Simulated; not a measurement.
**CH$_{6}$B$_{2}$ClFSi: nudged elastic band (part 1 of 2)**

- system: CH$_{6}$B$_{2}$ClFSi, SMILES CB(Cl)B(F)[SiH3]
- method: RKS PBE-D4/STO-3G

It belongs to a series of runs on one base structure; here: band between the two ends. Figures and captions count atoms from 1; the log counts them from 0 in places.

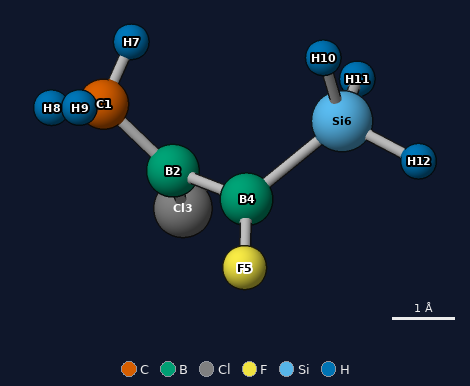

The starting structure (ball-and-stick view, seen at a tilt; atoms are numbered from 1 in the order of the input). Bond lengths as drawn: B–B 1.67 Å, B–C 1.58 Å, B–Cl 1.81 Å, B–F 1.33 Å, B–Si 2.01 Å, C–H 1.11 Å and H–Si 1.46 Å.

### Input file
```yaml
crystal:
  periodic: [false, false, false]
  atoms:
    - { symbol: C, position_ang: [0.900463, -1.795404, -0.073465] }
    - { symbol: B, position_ang: [0.025265, -0.752952, -0.874918] }
    - { symbol: Cl, position_ang: [-1.376366, -1.400979, -1.81596] }
    - { symbol: B, position_ang: [0.138313, 0.912544, -0.75809] }
    - { symbol: F, position_ang: [0.770786, 1.691531, -1.629308] }
    - { symbol: Si, position_ang: [-0.760437, 1.713935, 0.846161] }
    - { symbol: H, position_ang: [0.497251, -1.872509, 0.959565] }
    - { symbol: H, position_ang: [0.87584, -2.812487, -0.505102] }
    - { symbol: H, position_ang: [1.953573, -1.472198, 0.026236] }
    - { symbol: H, position_ang: [0.164866, 1.708137, 1.973643] }
    - { symbol: H, position_ang: [-1.922617, 0.934245, 1.246451] }
    - { symbol: H, position_ang: [-1.189837, 3.091137, 0.638688] }
basis:
  gaussian: { orbitals: STO-3G }
hamiltonian:
  xc: pbe
  dispersion: d4
neb:
  order_check: false
  images: 5
  f_tol: 0.05
  max_iterations: 60
  optimiser: fire
  climbing: true
  final_atoms:
    - { symbol: C, position_ang: [1.10506884, -1.67984291, -0.0798962] }
    - { symbol: B, position_ang: [-0.02561, -0.83605417, -0.79060373] }
    - { symbol: Cl, position_ang: [-1.46814987, -1.7461194, -1.39409891] }
    - { symbol: B, position_ang: [-0.11904237, 0.8334002, -0.84363642] }
    - { symbol: F, position_ang: [0.24159305, 1.57887152, -1.88314632] }
    - { symbol: Si, position_ang: [-0.82238311, 1.70380689, 0.82161349] }
    - { symbol: H, position_ang: [0.80740682, -1.85665918, 0.9762081] }
    - { symbol: H, position_ang: [1.24432373, -2.67702748, -0.53747253] }
    - { symbol: H, position_ang: [2.07868733, -1.15756943, -0.0554637] }
    - { symbol: H, position_ang: [-1.70715059, 0.81221596, 1.55686277] }
    - { symbol: H, position_ang: [-1.54650243, 2.94007875, 0.55577578] }
    - { symbol: H, position_ang: [0.28885861, 2.02989924, 1.70775867] }
  initial_path:
    images:
      - { positions_ang: [[0.900463, -1.795404, -0.073465], [0.025265, -0.752952, -0.874918], [-1.376366, -1.400979, -1.81596], [0.138313, 0.912544, -0.75809], [0.770786, 1.691531, -1.629308], [-0.760437, 1.713935, 0.846161], [0.497251, -1.872509, 0.959565], [0.87584, -2.812487, -0.505102], [1.953573, -1.472198, 0.026236], [0.164866, 1.708137, 1.973643], [-1.922617, 0.934245, 1.246451], [-1.189837, 3.091137, 0.638688]] }
      - { positions_ang: [[0.87509489, -1.73656374, 0.00157104], [0.04160404, -0.76534897, -0.93193745], [-0.93627773, -1.45367554, -2.12006614], [-0.07109307, 0.85894301, -0.78069475], [0.12028348, 1.59990274, -1.73035536], [-0.66978314, 1.67880666, 0.87342563], [0.35224066, -1.82575409, 0.96083903], [0.97102431, -2.723767, -0.41274663], [1.84910865, -1.30810086, 0.20761444], [0.16276058, 1.3641329, 1.943748], [-1.91062978, 1.24284969, 1.29785205], [-0.7072329, 3.01357521, 0.72465113]] }
      - { positions_ang: [[0.84972678, -1.67772349, 0.07660709], [0.05794309, -0.77774594, -0.9889569], [-0.49618945, -1.50637208, -2.42417227], [-0.28049915, 0.80534201, -0.80329951], [-0.53021903, 1.50827447, -1.83140272], [-0.57912928, 1.64367832, 0.90069026], [0.20723031, -1.77899918, 0.96211306], [1.06620861, -2.63504701, -0.32039126], [1.74464431, -1.14400371, 0.38899288], [0.16065516, 1.02012881, 1.913853], [-1.89864256, 1.55145439, 1.34925309], [-0.2246288, 2.93601341, 0.81061427]] }
      - { positions_ang: [[0.82435868, -1.61888323, 0.15164313], [0.07428213, -0.79014291, -1.04597635], [-0.05610118, -1.55906861, -2.72827841], [-0.48990522, 0.75174102, -0.82590426], [-1.18072155, 1.41664621, -1.93245007], [-0.48847542, 1.60854998, 0.92795489], [0.06221997, -1.73224427, 0.96338709], [1.16139292, -2.54632701, -0.22803589], [1.64017996, -0.97990657, 0.57037132], [0.15854974, 0.67612471, 1.883958], [-1.88665534, 1.86005908, 1.40065414], [0.2579753, 2.85845162, 0.8965774]] }
      - { positions_ang: [[0.91792873, -1.63920313, 0.07446335], [0.04098475, -0.80544666, -0.96085214], [-0.52678407, -1.62141888, -2.28355191], [-0.36628427, 0.77896075, -0.83181498], [-0.70661668, 1.47072131, -1.91601549], [-0.59977798, 1.64030228, 0.89250776], [0.31061558, -1.77371591, 0.96766076], [1.18903652, -2.58989383, -0.33118143], [1.78634908, -1.03912752, 0.36175965], [-0.46335037, 0.72148846, 1.77492626], [-1.77327104, 2.22006563, 1.11902802], [0.26826974, 2.58226749, 1.16697116]] }
      - { positions_ang: [[1.01149879, -1.65952302, -0.00271642], [0.00768738, -0.82075042, -0.87572793], [-0.99746697, -1.68376914, -1.83882541], [-0.24266332, 0.80618047, -0.8377257], [-0.23251181, 1.52479642, -1.89958091], [-0.71108055, 1.67205459, 0.85706062], [0.5590112, -1.81518754, 0.97193443], [1.21668012, -2.63346066, -0.43432698], [1.93251821, -1.09834848, 0.15314798], [-1.08525048, 0.76685221, 1.66589451], [-1.65988674, 2.58007219, 0.8374019], [0.27856417, 2.30608336, 1.43736492]] }
      - { positions_ang: [[1.10506884, -1.67984291, -0.0798962], [-0.02561, -0.83605417, -0.79060373], [-1.46814987, -1.7461194, -1.39409891], [-0.11904237, 0.8334002, -0.84363642], [0.24159305, 1.57887152, -1.88314632], [-0.82238311, 1.70380689, 0.82161349], [0.80740682, -1.85665918, 0.9762081], [1.24432373, -2.67702748, -0.53747253], [2.07868733, -1.15756943, -0.0554637], [-1.70715059, 0.81221596, 1.55686277], [-1.54650243, 2.94007875, 0.55577578], [0.28885861, 2.02989924, 1.70775867]] }
```

Run on 1 thread of an Arm (aarch64) CPU, shared host.

Command:
```bash
dft run input.yaml --threads 1 --pin off --max-ram 2048MiB --backend cpu --events-out ev --progress --plain --runs-dir out
```

### The program's output
```
Engine: dft, aarch64-unknown-linux-gnu
Functional definition: PBE
  parameter kappa = 0.804
  parameter beta = 0.06672455060314922
  exchange = pbe_x(kappa = kappa, mu = beta*pi^2/3)
  correlation = pbe_c(beta = beta)
613 factors; integrals over basis functions are off by at most 3.0e-5 eV
mean field evaluation 1: about -25292.6615 eV, gradient 1.8e1 eV
mean field evaluation 2: about -25291.7336 eV, gradient 2.4e1 eV
mean field evaluation 4: about -25293.9317 eV, gradient 1.1e0 eV
mean field evaluation 8: about -25293.8264 eV, gradient 3.3e-2 eV
mean field -25293.82642793 eV, -929.5309764553 hartree, gradient 2.2e-5 eV, S^2 0.000000; 0 other end points of the search recorded, 0 dependent functions left out
the calculation of the forces begins
reference -25293.82645244 eV, -929.5309773558 hartree; 31, 31 occupied and 13, 13 virtual orbitals, 613 factors
613 factors; integrals over basis functions are off by at most 3.2e-5 eV
mean field evaluation 16: about -25292.6607 eV, gradient 1.8e1 eV
mean field -25293.82590604 eV, -929.5309572759 hartree, gradient 2.2e-5 eV, S^2 0.000000; 0 other end points of the search recorded, 0 dependent functions left out
[... from here on the field's lines of each further geometry are left out, up to the last ...]
NEB iter   1: max|band force component| = 6.545e0 eV/Å  barrier→ = 1.9182 eV  barrier← = 1.9172 eV  Δτ_max = 0.1186 Å  (158 SCF iters)
NEB iter   2: max|band force component| = 4.449e0 eV/Å  barrier→ = 0.6466 eV  barrier← = 0.6456 eV  Δτ_max = 0.0207 Å  (130 SCF iters)
NEB iter   3: max|band force component| = 3.520e0 eV/Å  barrier→ = 0.5579 eV  barrier← = 0.5569 eV  Δτ_max = 0.0367 Å  (121 SCF iters)
NEB iter   4: max|band force component| = 1.468e0 eV/Å  barrier→ = 0.4665 eV  barrier← = 0.4655 eV  Δτ_max = 0.0415 Å  (127 SCF iters)
NEB iter   5: max|band force component| = 2.409e0 eV/Å  barrier→ = 0.3658 eV  barrier← = 0.3648 eV  Δτ_max = 0.0108 Å  (127 SCF iters)
NEB iter   6: max|band force component| = 1.501e0 eV/Å  barrier→ = 0.3447 eV  barrier← = 0.3437 eV  Δτ_max = 0.0172 Å  (118 SCF iters)
NEB iter   7: max|band force component| = 7.519e-1 eV/Å  barrier→ = 0.3079 eV  barrier← = 0.3069 eV  Δτ_max = 0.0169 Å  (121 SCF iters)
NEB iter   8: max|band force component| = 1.342e0 eV/Å  barrier→ = 0.2638 eV  barrier← = 0.2628 eV  Δτ_max = 0.0064 Å  (125 SCF iters)
NEB iter   9: max|band force component| = 9.725e-1 eV/Å  barrier→ = 0.2542 eV  barrier← = 0.2532 eV  Δτ_max = 0.0109 Å  (108 SCF iters)
NEB iter  10: max|band force component| = 5.146e-1 eV/Å  barrier→ = 0.2381 eV  barrier← = 0.2371 eV  Δτ_max = 0.0116 Å  (112 SCF iters)
NEB iter  11: max|band force component| = 7.928e-1 eV/Å  barrier→ = 0.2250 eV  barrier← = 0.2240 eV  Δτ_max = 0.0087 Å  (120 SCF iters)
NEB iter  12: max|band force component| = 9.921e-1 eV/Å  barrier→ = 0.2176 eV  barrier← = 0.2166 eV  Δτ_max = 0.0097 Å  (121 SCF iters)
NEB iter  13: max|band force component| = 6.918e-1 eV/Å  barrier→ = 0.2135 eV  barrier← = 0.2125 eV  Δτ_max = 0.0132 Å  (121 SCF iters)
NEB iter  14: max|band force component| = 2.991e-1 eV/Å  barrier→ = 0.2100 eV  barrier← = 0.2090 eV  CI = image 3  Δτ_max = 0.0141 Å  (125 SCF iters)
NEB iter  15: max|band force component| = 5.671e-1 eV/Å  barrier→ = 0.2072 eV  barrier← = 0.2062 eV  CI = image 3  Δτ_max = 0.0033 Å  (125 SCF iters)
NEB iter  16: max|band force component| = 3.421e-1 eV/Å  barrier→ = 0.2066 eV  barrier← = 0.2056 eV  CI = image 3  Δτ_max = 0.0053 Å  (97 SCF iters)
NEB iter  17: max|band force component| = 2.828e-1 eV/Å  barrier→ = 0.2057 eV  barrier← = 0.2047 eV  CI = image 3  Δτ_max = 0.0046 Å  (104 SCF iters)
NEB iter  18: max|band force component| = 3.524e-1 eV/Å  barrier→ = 0.2046 eV  barrier← = 0.2036 eV  CI = image 3  Δτ_max = 0.0021 Å  (97 SCF iters)
NEB iter  19: max|band force component| = 2.660e-1 eV/Å  barrier→ = 0.2042 eV  barrier← = 0.2032 eV  CI = image 3  Δτ_max = 0.0032 Å  (94 SCF iters)
NEB iter  20: max|band force component| = 2.554e-1 eV/Å  barrier→ = 0.2036 eV  barrier← = 0.2026 eV  CI = image 3  Δτ_max = 0.0036 Å  (96 SCF iters)
NEB iter  21: max|band force component| = 2.925e-1 eV/Å  barrier→ = 0.2027 eV  barrier← = 0.2017 eV  CI = image 3  Δτ_max = 0.0047 Å  (97 SCF iters)
NEB iter  22: max|band force component| = 3.264e-1 eV/Å  barrier→ = 0.2016 eV  barrier← = 0.2006 eV  CI = image 3  Δτ_max = 0.0056 Å  (96 SCF iters)
NEB iter  23: max|band force component| = 2.097e-1 eV/Å  barrier→ = 0.2003 eV  barrier← = 0.1994 eV  CI = image 3  Δτ_max = 0.0065 Å  (100 SCF iters)
NEB iter  24: max|band force component| = 1.918e-1 eV/Å  barrier→ = 0.1990 eV  barrier← = 0.1980 eV  CI = image 3  Δτ_max = 0.0082 Å  (99 SCF iters)
NEB iter  25: max|band force component| = 2.459e-1 eV/Å  barrier→ = 0.1975 eV  barrier← = 0.1965 eV  CI = image 3  Δτ_max = 0.0099 Å  (101 SCF iters)
NEB iter  26: max|band force component| = 1.688e-1 eV/Å  barrier→ = 0.1958 eV  barrier← = 0.1948 eV  CI = image 3  Δτ_max = 0.0118 Å  (102 SCF iters)
NEB iter  27: max|band force component| = 1.560e-1 eV/Å  barrier→ = 0.1940 eV  barrier← = 0.1930 eV  CI = image 3  Δτ_max = 0.0137 Å  (106 SCF iters)
NEB iter  28: max|band force component| = 1.952e-1 eV/Å  barrier→ = 0.1923 eV  barrier← = 0.1913 eV  CI = image 3  Δτ_max = 0.0151 Å  (106 SCF iters)
NEB iter  29: max|band force component| = 1.207e-1 eV/Å  barrier→ = 0.1907 eV  barrier← = 0.1897 eV  CI = image 3  Δτ_max = 0.0161 Å  (119 SCF iters)
NEB iter  30: max|band force component| = 1.299e-1 eV/Å  barrier→ = 0.1895 eV  barrier← = 0.1885 eV  CI = image 3  Δτ_max = 0.0164 Å  (114 SCF iters)
NEB iter  31: max|band force component| = 2.175e-1 eV/Å  barrier→ = 0.1887 eV  barrier← = 0.1877 eV  CI = image 3  Δτ_max = 0.0012 Å  (124 SCF iters)
NEB iter  32: max|band force component| = 1.385e-1 eV/Å  barrier→ = 0.1886 eV  barrier← = 0.1876 eV  CI = image 3  Δτ_max = 0.0020 Å  (91 SCF iters)
NEB iter  33: max|band force component| = 5.113e-2 eV/Å  barrier→ = 0.1885 eV  barrier← = 0.1875 eV  CI = image 3  Δτ_max = 0.0019 Å  (93 SCF iters)
NEB iter  34: max|band force component| = 1.599e-1 eV/Å  barrier→ = 0.1884 eV  barrier← = 0.1874 eV  CI = image 3  Δτ_max = 0.0002 Å  (92 SCF iters)
NEB iter  35: max|band force component| = 1.438e-1 eV/Å  barrier→ = 0.1884 eV  barrier← = 0.1874 eV  CI = image 3  Δτ_max = 0.0004 Å  (75 SCF iters)
NEB iter  36: max|band force component| = 1.136e-1 eV/Å  barrier→ = 0.1884 eV  barrier← = 0.1874 eV  CI = image 3  Δτ_max = 0.0005 Å  (78 SCF iters)
```

Timing: the PBE-D4/STO-3G path search behind this (12 atoms in its input) took 7.5 min on one thread (processor not recorded). The program was a development build.
